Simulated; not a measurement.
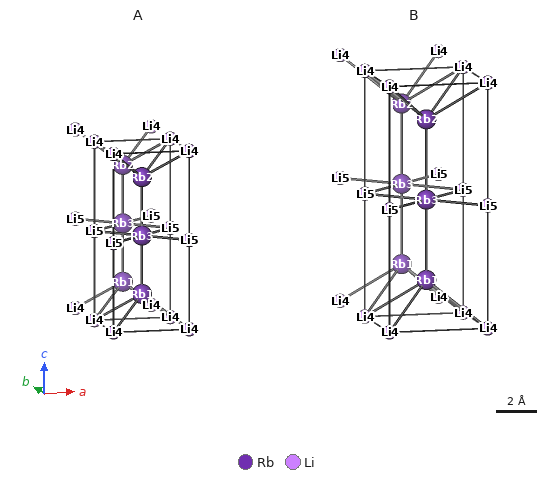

Two geometries of crystalline Rb3Li2 (a generated structure, set up in P4/mmm) (coarse preliminary run), drawn at one scale. One is the start of a relaxation, the other its converged end. Style: ball-and-stick. Shown: the cell of the calculation, repeated 1 × 2 × 1 with one cell outlined, slightly off an axis.

Theory: DFT PBE, scalar-relativistic, plane waves, PAW. (plane-wave cutoff 420 eV; k-point mesh 4 × 4 × 2; occupations gaussian; smearing width 0.1 eV; no spin polarisation; cell and atoms relaxed; force threshold 0.04 eV/Å; at most 70 steps)

Which one is relaxed?

Answer. Structure B is the relaxed one. The energy falls by 726 meV per atom in 9 accepted moves (11 points after the start). The largest force component goes from 0.47 to 0.0034 eV/Å. The pressure goes from 10.42 to 0.02 GPa. The SCF was repeated twice at an unchanged geometry on a basis and grid sized afresh for the cell, which shifted the energy by 15.8 meV per atom at most. The largest moves relative to the cell, 0.007 Å, are those of Rb1 and Rb2. Rb1 goes along +c. Li stays in place. The volume changes by +131.0 %, with a = b 3.990 → 5.167 Å (+29.5 %), c 9.218 → 12.692 Å (+37.7 %). Among the contacts that change: Rb1–Rb2 3.183 → 4.396 Å, Rb1–Rb3 3.017 → 4.148 Å, Rb1–Li4 3.239 → 4.264 Å, Rb3–Li5 2.821 → 3.654 Å. Bond angles that change, for instance: Li4–Rb1–Li4 121.1° → 117.9°. The space group stays P4/mmm (No. 123).

Limits of the set-up: the k-point mesh is coarse for a cell with partly filled bands.

Timing: the PBE cell relaxation behind this (5 atoms in its input) took 41 s (wall time) on one thread of Arm Neoverse V1, with a peak memory of 0.46 GiB. Command: `dft run input.yaml --threads 1 --pin off --max-ram 2560MiB --backend cpu --events-out ev --progress --plain --runs-dir out`. The host was shared, so the time is rough. The program was a development build.
